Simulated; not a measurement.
# RbPrSn: one candidate of a structure search, part 2 of 2

The task: take a trial cell of RbPrSn to zero force and stress.

DFT PBE, scalar-relativistic, plane waves, PAW; 4f electrons in the core of a trivalent norm-conserving potential.

### 4 Full relaxation

The end of the coarse run is made exact in the group found at a tolerance of 0.06 Å and reduced to its primitive cell.

The input, input.yaml:

```yaml
crystal:
  lattice:
    - [4.6499978488, 0.0, 0.0]
    - [0.0, 4.6499978488, 0.0]
    - [0.0, 0.0, 6.421355419]
  atoms:
    - { symbol: Rb, position: [0.5, 0.5, 0.5] }
    - { symbol: Pr, position: [0.0, 0.0, 0.5] }
    - { symbol: Sn, position: [0.5, 0.5, 0.0] }
basis:
  ecutwfc: 660
kpoints:
  mp_grid: { grid: [10, 10, 8] }
hamiltonian:
  xc: pbe
  pseudopotentials:
    kind: paw
    paw: { Pr: "pseudopotentials/pbe/nc/lanthanide_3plus/Pr.nc.paw" }
scf:
  occupations: { method: gaussian, width: 0.1 }
output:
  forces: true
  stress: true
  eigenvalues: true
  write_density: true
  write_potential: true
  elf: true
  volumetric_format: npy
relax:
  adjacent_minimum: "off"
  f_tol: 0.01
  max_steps: 80
  cell: { stress_tol: 0.05 }
```

Launch:

```console
> dft run input.yaml --threads 1 --pin off --max-ram 2560MiB --backend cpu --events-out ev --progress --plain --runs-dir out
```

What it wrote:

```text
Warning: RAYON_NUM_THREADS=1 ignored (pool sized by the plan → 1); use --threads N
Pr: read from a norm-conserving record beside PAW files; such a site has no one-centre terms, and under a hybrid no exact exchange with its core (scaled_semilocal), whatever hamiltonian.pseudopotentials.frozen_core_exchange says
Engine: dft, x86_64-unknown-linux-gnu
Pseudopotentials: kind: paw
Pseudopotential: Rb, paw, valence charge 9, recommended cutoff 420 eV (normal), Rb.paw
Pseudopotential: Pr, nc, valence charge 11, recommended cutoff 653.07327 eV (normal), <dir>
Pseudopotential: Sn, paw, valence charge 14, recommended cutoff 420 eV (normal), Sn.paw
Functional definition: PBE
  parameter kappa = 0.804
  parameter beta = 0.06672455060314922
  exchange = pbe_x(kappa = kappa, mu = beta*pi^2/3)
  correlation = pbe_c(beta = beta)
Crystal: 3 atoms, lattice volume = 138.846 Å³
Basis set: ecut = 660 eV, 5391 PW (Γ), exchange–correlation on 80×80×108 points (8 copies of the dense FFT grid, shifted against one another)
Bands: 21, of which v1, the nominal top of the filled ones, is band 17 counted from 1 (16 counted from 0)
Symmetry: 16 space group operations
Space group: P4/mmm (ITA 123), of the structure as read, at distance tolerance 5.2e-5 Å
k-points: 105 of 800
Non-local potential: Rb, projectors of the file, l = 0: 3, l = 1: 2, l = 2: 2
Non-local potential: Pr, projectors of the file, l = 0: 2, l = 1: 2, l = 2: 2, l = 3: 1
Non-local potential: Sn, projectors of the file, l = 0: 2, l = 1: 2, l = 2: 2, l = 3: 2
PAW form: soft (Blöchl's): semilocal exchange-correlation on the pseudo side does not see the compensation charge
PAW one-centre angular grid: Rb, 110 points (default); XC on 64 Gauss nodes
PAW one-centre angular grid: Sn, 590 points (default); XC on 64 Gauss nodes
Initial density: superposition of atomic densities (chi_scale 0.1, normalization cell, long waves kept (reshape's long-wave potential 0.02 eV rms))
Initial wavefunctions: pseudopotential atomic-orbital guess
Functional: x = pbe(κ = 0.804, μ = 0.2195149727645171), c = pbe(β = 0.06672455060314922)
SCF iter   1: F=—  HF=-10294.045238 eV  |F-HF|=—  |Δ(HF+E_count)|=         —  Δρ=5.24e-2  dr2=2.40e1  ethr=3.10e-3  ⟨swp⟩=6.7  Hψ=11947  notcnv=0
preconditioner: auto → Kerker (q_TF=auto, 2.158 Å⁻¹)  [metal: Δε(μ)=0.006 eV  Ē_g=2.363 eV  σ=0.100 eV  W_gap=0.03  n_scr=28 (ndim 8)  ℏωp=8.9 eV  f_vac=0.000  D(μ)=6.21/eV (n_scr^D=48)]
SCF iter   2: F=—  HF=-10290.754929 eV  |F-HF|=—  |Δ(HF+E_count)|=    3.29e0  Δρ=2.08e-2  dr2=4.07e0  ethr=3.10e-3  ⟨swp⟩=3.1  Hψ=5069  notcnv=0
SCF iter   3: F=—  HF=-10290.146692 eV  |F-HF|=—  |Δ(HF+E_count)|=   6.08e-1  Δρ=8.31e-3  dr2=2.56e-1  ethr=3.10e-3  ⟨swp⟩=3.3  Hψ=4175  notcnv=0
SCF iter   4: F=—  HF=-10290.083425 eV  |F-HF|=—  |Δ(HF+E_count)|=   6.33e-2  Δρ=3.39e-3  dr2=7.59e-2  ethr=7.52e-4  ⟨swp⟩=3.2  Hψ=3427  notcnv=0  defer=1
SCF iter   5: F=—  HF=-10290.070499 eV  |F-HF|=—  |Δ(HF+E_count)|=   1.29e-2  Δρ=1.25e-3  dr2=8.04e-3  ethr=2.23e-4  ⟨swp⟩=2.0  Hψ=2612  notcnv=0
SCF iter   6: F=—  HF=-10290.070432 eV  |F-HF|=—  |Δ(HF+E_count)|=   6.71e-5  Δρ=5.99e-4  dr2=1.84e-3  ethr=2.36e-5  ⟨swp⟩=2.1  Hψ=3100  notcnv=0
SCF iter   7: F=—  HF=-10290.070287 eV  |F-HF|=—  |Δ(HF+E_count)|=   1.45e-4  Δρ=1.86e-4  dr2=1.24e-4  ethr=5.41e-6  ⟨swp⟩=2.0  Hψ=3557  notcnv=0
SCF iter   8: F=—  HF=-10290.070306 eV  |F-HF|=—  |Δ(HF+E_count)|=   1.93e-5  Δρ=7.35e-5  dr2=1.81e-5  ethr=3.66e-7  ⟨swp⟩=2.0  Hψ=2892  notcnv=0
SCF iter   9: F=—  HF=-10290.070311 eV  |F-HF|=—  |Δ(HF+E_count)|=   5.23e-6  Δρ=2.15e-5  dr2=1.73e-6  ethr=5.33e-8  ⟨swp⟩=2.0  Hψ=2700  notcnv=0
SCF iter  10: F=-10290.070311 eV  HF=-10290.070311 eV  |F-HF|=6.23e-9  |Δ(HF+E_count)|=   1.05e-7  Δρ=6.44e-6  dr2=9.68e-8  ethr=2.94e-10  ⟨swp⟩=11.6  Hψ=21946  notcnv=0
SCF 1 converged in 10 iterations: F = -10290.070311 eV  dr2 = 9.68e-8
relax step   1: F+E_penalty+E_count = -10290.07031117 eV  Δ(F+E_penalty+E_count) = +0.000e0 eV  max|allowed force component| = 9.834e-29 eV/Å  Δτ_max = 0.0000 Å  P = +0.397 GPa  Ω = 138.846 Å³  (10 SCF iters, dr2 threshold 1.00e-7 eV, accepted)
Crystal: 3 atoms, lattice volume = 140.436 Å³
Basis set: ecut = 660 eV, 5447 PW (Γ), exchange–correlation on 80×80×108 points (8 copies of the dense FFT grid, shifted against one another)
Initial density: handed on by an earlier stage of this run
Initial wavefunctions: those handed on with the density
iter 1 solved again at ethr=5.51e-6 eV; its pass at ethr=3.10e-3 eV (dr2=1.87e-3 eV) is discarded
SCF iter   1: F=—  HF=-10290.075725 eV  |F-HF|=—  |Δ(HF+E_count)|=         —  Δρ=4.83e-4  dr2=1.79e-3  ethr=5.51e-6  ⟨swp⟩=2.9  Hψ=14793  notcnv=0
preconditioner: auto → Kerker (q_TF=auto, 2.154 Å⁻¹)  [metal: Δε(μ)=0.008 eV  Ē_g=2.969 eV  σ=0.100 eV  W_gap=0.05  n_scr=28 (ndim 8)  ℏωp=8.9 eV  f_vac=0.004  D(μ)=4.38/eV (n_scr^D=36)]
SCF iter   2: F=—  HF=-10290.075514 eV  |F-HF|=—  |Δ(HF+E_count)|=   2.11e-4  Δρ=1.71e-4  dr2=1.37e-4  ethr=5.28e-6  ⟨swp⟩=1.9  Hψ=2367  notcnv=0
SCF iter   3: F=—  HF=-10290.075503 eV  |F-HF|=—  |Δ(HF+E_count)|=   1.07e-5  Δρ=6.75e-5  dr2=1.14e-5  ethr=4.03e-7  ⟨swp⟩=2.0  Hψ=2435  notcnv=0
SCF iter   4: F=—  HF=-10290.075507 eV  |F-HF|=—  |Δ(HF+E_count)|=   3.08e-6  Δρ=2.37e-5  dr2=2.57e-6  ethr=3.34e-8  ⟨swp⟩=2.2  Hψ=2936  notcnv=0
SCF iter   5: F=—  HF=-10290.075507 eV  |F-HF|=—  |Δ(HF+E_count)|=   5.14e-7  Δρ=1.09e-5  dr2=6.43e-7  ethr=7.57e-9  ⟨swp⟩=2.3  Hψ=3346  notcnv=0
SCF iter   6: F=-10290.075507 eV  HF=-10290.075507 eV  |F-HF|=3.63e-9  |Δ(HF+E_count)|=   1.01e-7  Δρ=3.31e-6  dr2=2.52e-8  ethr=8.82e-10  ⟨swp⟩=11.0  Hψ=16561  notcnv=0
SCF 2 converged in 6 iterations: F = -10290.075507 eV  dr2 = 2.52e-8
relax step   2: F+E_penalty+E_count = -10290.07550717 eV  Δ(F+E_penalty+E_count) = -5.196e-3 eV  max|allowed force component| = 3.681e-30 eV/Å  Δτ_max = 0.0000 Å  P = +0.226 GPa  Ω = 140.436 Å³  energy of the carried Pulay correction = -9.518e-6 eV  (6 SCF iters, dr2 threshold 3.00e-7 eV, accepted)
Crystal: 3 atoms, lattice volume = 142.563 Å³
Basis set: ecut = 660 eV, 5463 PW (Γ), exchange–correlation on 80×80×108 points (8 copies of the dense FFT grid, shifted against one another)
iter 1 solved again at ethr=1.36e-5 eV; its pass at ethr=3.10e-3 eV (dr2=4.63e-3 eV) is discarded
SCF iter   1: F=—  HF=-10290.078284 eV  |F-HF|=—  |Δ(HF+E_count)|=         —  Δρ=7.15e-4  dr2=4.61e-3  ethr=1.36e-5  ⟨swp⟩=1.9  Hψ=13324  notcnv=0
preconditioner: auto → Kerker (q_TF=auto, 2.149 Å⁻¹)  [metal: Δε(μ)=0.009 eV  Ē_g=2.951 eV  σ=0.100 eV  W_gap=0.05  n_scr=28 (ndim 8)  ℏωp=8.8 eV  f_vac=0.005  D(μ)=4.31/eV (n_scr^D=28)]
SCF iter   2: F=—  HF=-10290.077748 eV  |F-HF|=—  |Δ(HF+E_count)|=   5.35e-4  Δρ=2.26e-4  dr2=3.52e-4  ethr=1.36e-5  ⟨swp⟩=1.9  Hψ=2378  notcnv=0
SCF iter   3: F=—  HF=-10290.077706 eV  |F-HF|=—  |Δ(HF+E_count)|=   4.24e-5  Δρ=9.19e-5  dr2=3.20e-5  ethr=1.04e-6  ⟨swp⟩=1.9  Hψ=2538  notcnv=0
SCF iter   4: F=—  HF=-10290.077705 eV  |F-HF|=—  |Δ(HF+E_count)|=   6.78e-7  Δρ=4.11e-5  dr2=6.57e-6  ethr=9.41e-8  ⟨swp⟩=2.4  Hψ=4001  notcnv=0
SCF iter   5: F=—  HF=-10290.077705 eV  |F-HF|=—  |Δ(HF+E_count)|=   1.10e-7  Δρ=2.03e-5  dr2=1.79e-6  ethr=1.93e-8  ⟨swp⟩=2.0  Hψ=3643  notcnv=0
SCF iter   6: F=-10290.077705 eV  HF=-10290.077706 eV  |F-HF|=1.50e-7  |Δ(HF+E_count)|=   3.00e-7  Δρ=8.62e-6  dr2=2.00e-7  ethr=8.82e-10  ⟨swp⟩=9.2  Hψ=19148  notcnv=0
the search or the solves at the SCF's close seem to have found levels that the self-consistency loop had missed (the run counts 1). By its estimate they hold under 1e-12 electrons; where the run keeps them, the occupations were computed again with them
SCF 3 converged in 6 iterations: F = -10290.077705 eV  dr2 = 2.00e-7
relax step   3: F+E_penalty+E_count = -10290.07770538 eV  Δ(F+E_penalty+E_count) = -2.198e-3 eV  max|allowed force component| = 1.630e-29 eV/Å  Δτ_max = 0.0000 Å  P = +0.027 GPa  Ω = 142.563 Å³  energy of the carried Pulay correction = -2.217e-5 eV  (6 SCF iters, dr2 threshold 3.00e-7 eV, accepted)
Basis set: ecut = 660 eV, 5463 PW (Γ), exchange–correlation on 80×80×120 points (8 copies of the dense FFT grid, shifted against one another)
Initial wavefunctions: pseudopotential atomic-orbital guess (no wavefunctions were taken with the density)
iter 1 solved again at ethr=5.24e-7 eV; its pass at ethr=3.10e-3 eV (dr2=1.78e-4 eV) is discarded
SCF iter   1: F=—  HF=-10290.077774 eV  |F-HF|=—  |Δ(HF+E_count)|=         —  Δρ=9.01e-6  dr2=1.95e-7  ethr=5.24e-7  ⟨swp⟩=4.2  Hψ=18868  notcnv=0
eigensolver tolerance schedule: the retry pair's looser diagonalisation over-reported the residual by 914.77 of it (diagonalisation noise at 0.18 of the residual, at the tolerance the schedule requests for it); recorded, not acted on — ethr = c·dr2/N_el stays at c = 1.0e-1
preconditioner: auto → Kerker (q_TF=auto, 2.149 Å⁻¹)  [metal: Δε(μ)=0.002 eV  Ē_g=2.944 eV  σ=0.100 eV  W_gap=0.01  n_scr=28 (ndim 8)  ℏωp=8.8 eV  f_vac=0.004  D(μ)=4.39/eV (n_scr^D=36)]
SCF iter   2: F=—  HF=-10290.077725 eV  |F-HF|=—  |Δ(HF+E_count)|=   4.89e-5  Δρ=4.59e-6  dr2=3.05e-8  ethr=5.72e-10  ⟨swp⟩=2.7  Hψ=4566  notcnv=0
SCF iter   3: F=—  HF=-10290.077725 eV  |F-HF|=—  |Δ(HF+E_count)|=   1.64e-8  Δρ=1.75e-6  dr2=7.55e-9  ethr=8.96e-11  ⟨swp⟩=2.9  Hψ=3970  notcnv=0
SCF iter   4: F=—  HF=-10290.077725 eV  |F-HF|=—  |Δ(HF+E_count)|=   5.96e-9  Δρ=5.86e-7  dr2=1.51e-9  ethr=2.22e-11  ⟨swp⟩=2.0  Hψ=2565  notcnv=0
SCF iter   5: F=—  HF=-10290.077725 eV  |F-HF|=—  |Δ(HF+E_count)|=   1.04e-9  Δρ=2.08e-7  dr2=1.66e-10  ethr=4.43e-12  ⟨swp⟩=2.0  Hψ=2564  notcnv=0
SCF iter   6: F=—  HF=-10290.077725 eV  |F-HF|=—  |Δ(HF+E_count)|=  4.91e-11  Δρ=8.17e-8  dr2=3.27e-11  ethr=1.00e-12  ⟨swp⟩=7.2  Hψ=12500  notcnv=0
SCF iter   7: F=-10290.077725 eV  HF=-10290.077725 eV  |F-HF|=3.64e-12  |Δ(HF+E_count)|=    0.00e0  Δρ=3.05e-8  dr2=2.00e-12  ethr=1.00e-12  ⟨swp⟩=6.3  Hψ=10674  notcnv=0
SCF 4 converged in 7 iterations: F = -10290.077725 eV  dr2 = 2.00e-12
relax step   4: F+E_penalty+E_count = -10290.07772521 eV  Δ(F+E_penalty+E_count) = -1.983e-5 eV  max|allowed force component| = 5.989e-29 eV/Å  Δτ_max = 0.0000 Å  P = +0.027 GPa  Ω = 142.563 Å³  stress off target by 3.74e-2 GPa  SCF on the basis re-selected at this cell (its energy is not comparable with the rows above)  (7 SCF iters)
basis re-selected at this cell: Δ(F+E_penalty+E_count) = -1.983e-5 eV, ΔP = -0.000 GPa vs the last step (what re-selecting the basis moved, of the pressure what is left beyond the Pulay correction that the steps carried, after the strain that the cell walked since its last selection, with what the two solves' SCF thresholds leave and, on support functions, any second-order correction that the steps lacked; it is no measure of the basis error at this ecutwfc). The dense FFT grid was sized anew with the basis: this SCF ran on 40×40×60 points, the steps before it on 40×40×54, so part of this shift can come from that change (see relax.cell in the input reference). This SCF's stress stands 3.74e-2 GPa from its target on what of the cell is left free (relax.cell.stress_tol is 5.00e-2 GPa) and its largest allowed force component is 5.99e-29 eV/Å (relax.f_tol is 1.00e-2 eV/Å): within both
SCF converged after 7 iterations
Free energy (F): -10290.077725 eV
Harris-Foulkes:  -10290.077725 eV  (|F-HF|=3.64e-12)
Internal energy: -10290.055785 eV  (E = F + TS)
E sigma→0 (E₀):  -10290.066755 eV
Entropy (-TS):   -0.021940 eV (-7.313 meV/atom)
Fermi energy:    5.611882 eV
--- Per-component energies (eV) ---
  E_band       = -364.428140
  E_kinetic    = 609.339277
  E_local      = -2488.923755  (includes V_loc(G=0)·N_el)
  E_nonlocal   = 203.265462
  E_hartree    = 1051.720084
  E_xc         = -743.185881
  E_vxc        = -402.799021  (∫ρ·V_xc dr)
  E_paw        = -6752.211955  (= ΣΔE_a)
  E_vpaw       = -388.750270  (= ΣTr[D̂ρ^β])
  E_aug_tail   = -0.000000  (compensation charges beyond the density's cutoff)
  E_ewald      = -2170.059017
  E_smearing   = -0.021940  (= −TS)
  E_closure    = 0.000000  (closes the sum)
  Σ components = -10290.077725   (vs F -10290.077725, Δ=0.00e0)
--- Forces (eV/Å), atoms counted from 1 ---
  atom   1  Rb     0.00000000     0.00000000     0.00000000
  atom   2  Pr    -0.00000000    -0.00000000     0.00000000
  atom   3  Sn     0.00000000     0.00000000     0.00000000
  max |Σ_I F_I| component: 1.04e-28 eV/Å
--- Stress (GPa, compression-positive) ---
        0.037384       0.000000       0.000000
        0.000000       0.037384       0.000000
        0.000000       0.000000       0.005409
  P = ⅓ Tr σ = 0.0267 GPa (0.267 kbar)
--- Band table (eV; the first three rows and the last of 105) ---
  k-point 0: bands = ["-32.3306", "-22.3841", "-15.7624", "-15.7618", "-15.7423", "-15.7331", "-15.7331", "-14.2322", "-14.2322", "-14.1824", "-6.6099", "-6.6099", "-6.5146", "-1.1796", "4.1474", "4.1897", "5.5008", "5.7385", "6.5039", "6.5411", "6.5411"]
  k-point 1: bands = ["-32.3306", "-22.3839", "-15.7624", "-15.7618", "-15.7431", "-15.7331", "-15.7331", "-14.2321", "-14.2321", "-14.1825", "-6.6097", "-6.6097", "-6.5194", "-1.1253", "4.0119", "4.1926", "5.4675", "5.7389", "6.3483", "6.3483", "6.6255"]
  k-point 2: bands = ["-32.3306", "-22.3835", "-15.7624", "-15.7618", "-15.7450", "-15.7332", "-15.7332", "-14.2321", "-14.2321", "-14.1827", "-6.6090", "-6.6090", "-6.5307", "-0.9866", "3.6883", "4.1996", "5.4190", "5.7399", "6.0985", "6.0985", "6.9354"]
  k-point 104: bands = ["-32.3254", "-22.3798", "-15.7637", "-15.7566", "-15.7459", "-15.7343", "-15.7343", "-14.3038", "-14.3038", "-14.1706", "-6.6586", "-6.6586", "-6.5166", "-0.1495", "4.2251", "4.2251", "4.9310", "6.3077", "6.6184", "7.0113", "7.2853"]
--- Relaxed structure (3 steps of the walk, 3 accepted, 1 SCFs on fresh bases) ---
  F+E_penalty+E_count = -10290.07772521 eV   max|allowed force component| = 5.989e-29 eV/Å   (the final SCF, on the basis selected at the relaxed cell)
  cell:  # Å, volume = 142.5626 Å³
    - [4.672687752736418, 0.0, 0.0]
    - [0.0, 4.672687752736418, 0.0]
    - [0.0, 0.0, 6.529380784688178]
  atoms:
    - { symbol: Rb, position: [0.5, 0.5, 0.5] }
    - { symbol: Pr, position: [-1.5639559314987568e-36, -5.392951487926746e-38, 0.5] }
    - { symbol: Sn, position: [0.5, 0.5, 0.0] }
```

Run time: 41 s. Hardware: 1 thread of AMD EPYC 9R45 (Zen 5), shared host; peak memory 0.84 GiB.

Step by step:

```
step  energy from step 1 (eV/cell)  largest force component (eV/Å)  pressure (GPa)  volume (Å³)
   1                        0.0000                          0.0000            0.40       138.85
   2                       -0.0052                          0.0000            0.23       140.44
   3                       -0.0074                          0.0000            0.03       142.56
   4                       -0.0074                          0.0000            0.03       142.56
```

Step 1 is the start. Step 4 repeats the geometry before it on a plane-wave basis chosen anew for that cell, so its energy need not be comparable with the rows above.

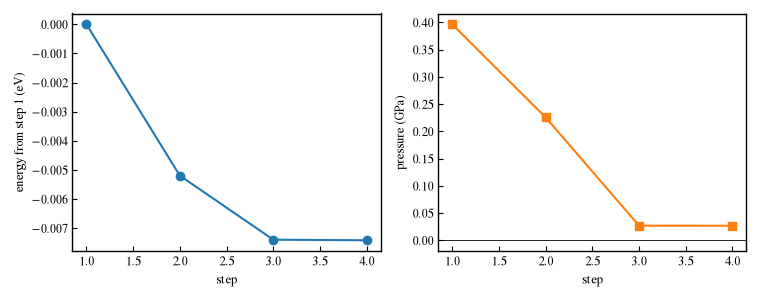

Energy and pressure along the relaxation.

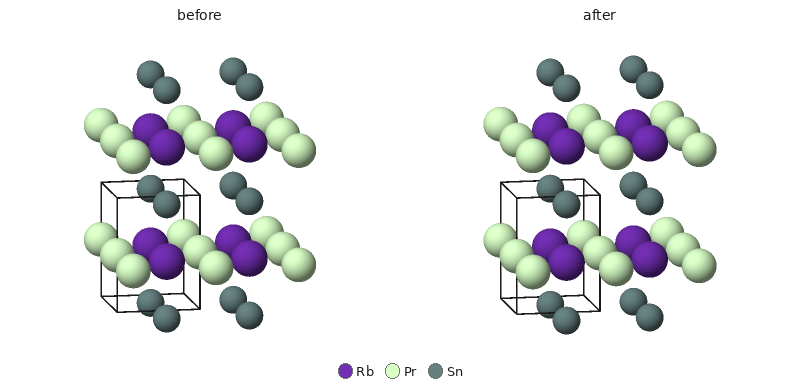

The structure before (left) and after (right) the relaxation, drawn at the same scale.

|  | before | after | change |
| --- | --- | --- | --- |
| a (Å) | 4.650 | 4.673 | +0.5 % |
| b (Å) | 4.650 | 4.673 | +0.5 % |
| c (Å) | 6.421 | 6.529 | +1.7 % |
| volume (Å³/atom) | 46.28 | 47.52 | +2.7 % |
| shortest distance (Å) | 3.211 | 3.265 | +1.7 % |
| space group (0.01 Å) | P4/mmm | P4/mmm | same |

The run keeps the 16 symmetry operations of the start, so it could not have lowered the symmetry.

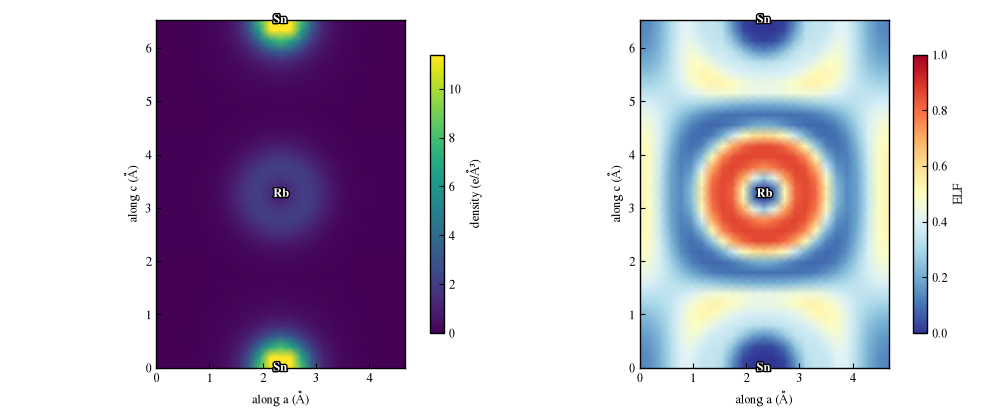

Density (left) and ELF (right) in a lattice plane of the grid's cell (edges 4.67 and 6.53 Å, at 0.500 of the third edge), which holds Rb and Sn. Only atoms in the plane are labelled; the density scale stops at 11.40 e/Å³. Both are smooth fields of the valence electrons: close to the nuclei they are not physical.

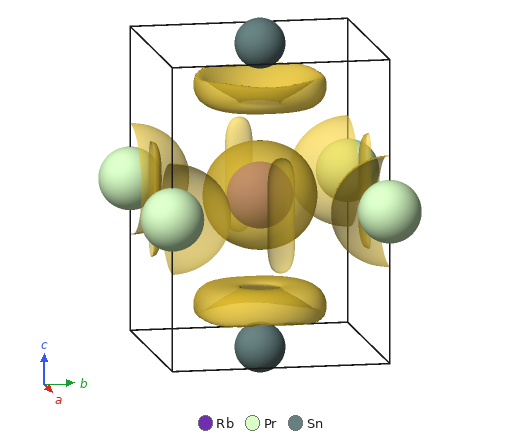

Surface of ELF = 0.48, drawn in one cell.

Outside the cores ELF peaks at 0.55 beside Sn, off the lines to its neighbours, 1.5 Å from Sn; 0.54 between the atoms, 2.4 Å from Rb.

### 5 The same system, input altered

The input, input.yaml:

```yaml
crystal:
  lattice:
    - [4.6726877527, 0.0, 0.0]
    - [0.0, 4.6726877527, 0.0]
    - [0.0, 0.0, 6.5293807847]
  atoms:
    - { symbol: RBx, position: [0.5, 0.5, 0.5] }
    - { symbol: Pr, position: [0.0, 0.0, 0.5] }
    - { symbol: Sn, position: [0.5, 0.5, 0.0] }
basis:
  ecutwfc: 660
kpoints:
  mp_grid: { grid: [10, 10, 8] }
hamiltonian:
  xc: pbe
  pseudopotentials:
    kind: paw
    paw: { Pr: "pseudopotentials/pbe/nc/lanthanide_3plus/Pr.nc.paw" }
scf:
  occupations: { method: gaussian, width: 0.1 }
  max_iter: 100
output:
  forces: true
  eigenvalues: true
  stress: true
```

Launch:

```console
> dft run input.yaml --threads 1 --pin off --max-ram 2560MiB --backend cpu --events-out ev --progress --plain --runs-dir out
```

What it wrote:

```text
Error: YAML parse error: error: line 7 column 17: `RBx` is not an element symbol (H … Og, case-exact)
 --> <input>:7:17
  |
5 |     - [0.0, 0.0, 6.5293807847]
6 |   atoms:
7 |     - { symbol: RBx, position: [0.5, 0.5, 0.5] }
  |                 ^ `RBx` is not an element symbol (H … Og, case-exact)
8 |     - { symbol: Pr, position: [0.0, 0.0, 0.5] }
9 |     - { symbol: Sn, position: [0.5, 0.5, 0.0] }
  |
```

Run time: 0.02 s. Hardware: 1 thread of AMD EPYC 9R45 (Zen 5), shared host; peak memory 0.025 GiB.

### 6 Diagnosis

The run ended at the input check. Its message: «line 7 column 17: `RBx` is not an element symbol (H … Og, case-exact)»

One of the atoms is labelled with something that isn't a chemical symbol in the accepted spelling.

Fix: write the element's symbol correctly.

### 7 Results

What follows sums up all 2 parts. Changes of volume or cell count from the first structure of part 1.

| quantity | value |
| --- | --- |
| symmetry at the end (tolerance 0.05 Å) | space group P4/mmm (No. 123) |
| conventional cell | a = 4.673 Å, b = 4.673 Å, c = 6.529 Å, α = 90.00°, β = 90.00°, γ = 90.00° |
| volume | 47.52 Å³/atom |
| energy over the elements, grey Sn | +1.35 eV/atom |
| gap on the mesh | none (metal) |

What this shows: The space group P4/mmm (No. 123) is kept, and the volume per atom grows by 28.6 % from the first guess. With a positive formation energy it can't be a ground state. No finished test with a distortion of lower symmetry is shown, so the end may be a saddle point. The runs treat Pr without spin-orbit coupling. The lanthanide's 4f electrons sit in the core of its potential, so it is trivalent by construction and shows no f bands or moments.
